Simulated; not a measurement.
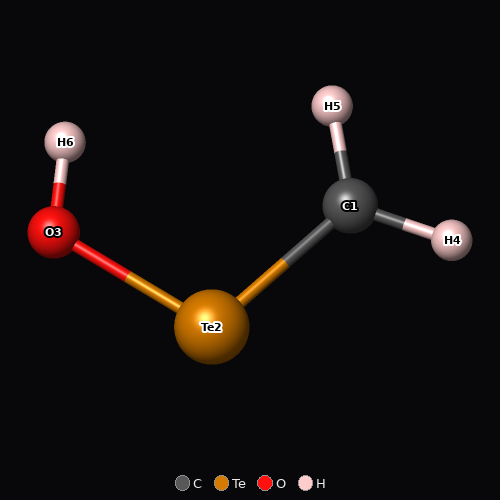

The system is CH3OTe, SMILES [CH2+][Te]O, charge +1; the picture shows the reference structure. 
- Coordinates scanned: (1) dihedral H4–C1–Te2–O3; (2) dihedral C1–Te2–O3–H6.
- Nothing is relaxed (all other coordinates rigid).
- The scan uses a 9 × 9 grid; 41 points were computed and 40 follow by symmetry.
- Energies are in eV, from the lowest grid point.
- Energies and slopes of some neighbouring points disagree (a jump in structure or state, or too coarse a mesh). The restricted reference is unstable at some or all points, so the energies there are unreliable.
- Level of theory: RHF-MP2, frozen core/def2-TZVP.

Its coordinates:

```yaml
atoms:
  - { symbol: C, position_ang: [-0.4947, 0.1889, -0.9341] }
  - { symbol: Te, position_ang: [0.8875, -0.9366, -0.2312] }
  - { symbol: O, position_ang: [0.9992, -0.4719, 1.5961] }
  - { symbol: H, position_ang: [-0.7313, 0.0874, -1.9915] }
  - { symbol: H, position_ang: [-1.0415, 0.9103, -0.3324] }
  - { symbol: H, position_ang: [0.3807, 0.2219, 1.8932] }
```

Range: dihedral H4–C1–Te2–O3 from −180 to 140°; dihedral C1–Te2–O3–H6 from −180 to 140°.

**What will the energy surface look like?**

The lowest grid point is at dihedral H4–C1–Te2–O3 = −180°, dihedral C1–Te2–O3–H6 = −20°. Some other grid points that lie below all their computed neighbours, which need not make them true minima: dihedral H4–C1–Te2–O3 = −180°, dihedral C1–Te2–O3–H6 = −180° (0.016 eV higher); dihedral H4–C1–Te2–O3 = −20°, dihedral C1–Te2–O3–H6 = 140° (0.14 eV higher); dihedral H4–C1–Te2–O3 = 20°, dihedral C1–Te2–O3–H6 = −140° (0.14 eV higher). The highest grid point, dihedral H4–C1–Te2–O3 = −100°, dihedral C1–Te2–O3–H6 = 100°, lies 2.66 eV above the lowest.

| dihedral C1–Te2–O3–H6 ↓, dihedral H4–C1–Te2–O3 → | −180 | −140 | −100 | −60 | −20 | 20 | 60 | 100 | 140 |
| --- | --- | --- | --- | --- | --- | --- | --- | --- | --- |
| 140 | 0.03 | 0.71 | 2.45 | 1.10 | 0.14 | 0.26 | 1.48 | 1.97 | 0.46 |
| 100 | 0.05 | 0.76 | 2.66 | 1.14 | 0.15 | 0.28 | 1.56 | 2.05 | 0.48 |
| 60 | 0.03 | 0.65 | 2.42 | 1.17 | 0.16 | 0.22 | 1.39 | 2.06 | 0.51 |
| 20 | 0.00 | 0.53 | 2.07 | 1.13 | 0.14 | 0.15 | 1.18 | 1.97 | 0.50 |
| −20 | 0.00 | 0.50 | 1.97 | 1.18 | 0.15 | 0.14 | 1.13 | 2.07 | 0.53 |
| −60 | 0.03 | 0.51 | 2.06 | 1.39 | 0.22 | 0.16 | 1.17 | 2.42 | 0.65 |
| −100 | 0.05 | 0.48 | 2.05 | 1.56 | 0.28 | 0.15 | 1.14 | 2.66 | 0.76 |
| −140 | 0.03 | 0.46 | 1.97 | 1.48 | 0.26 | 0.14 | 1.10 | 2.45 | 0.71 |
| −180 | 0.02 | 0.55 | 2.08 | 1.23 | 0.19 | 0.19 | 1.23 | 2.08 | 0.55 |

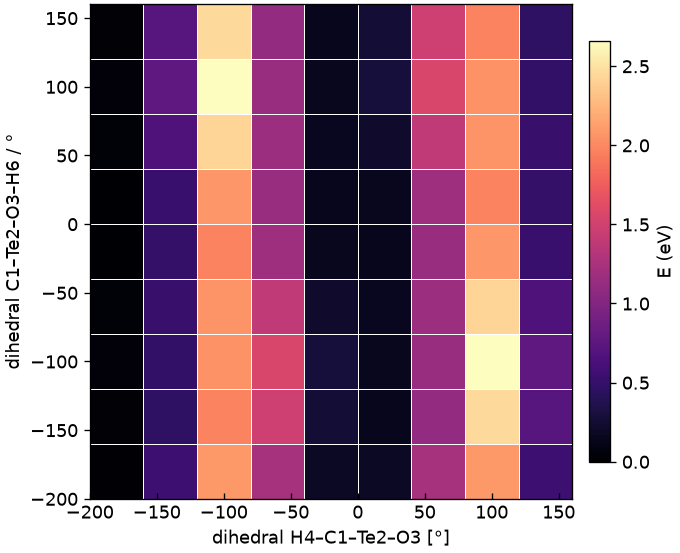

Drawn: one coloured cell a grid point.

Each point was launched as `dft run input.yaml --threads 1 --pin off --max-ram 2560MiB --backend cpu --events-out ev --progress --plain --runs-dir out`. Time for the 41 points that were run: 6 min on 1 thread of Intel(R) Xeon(R) Platinum 8488C (Sapphire Rapids), with other jobs on the host.
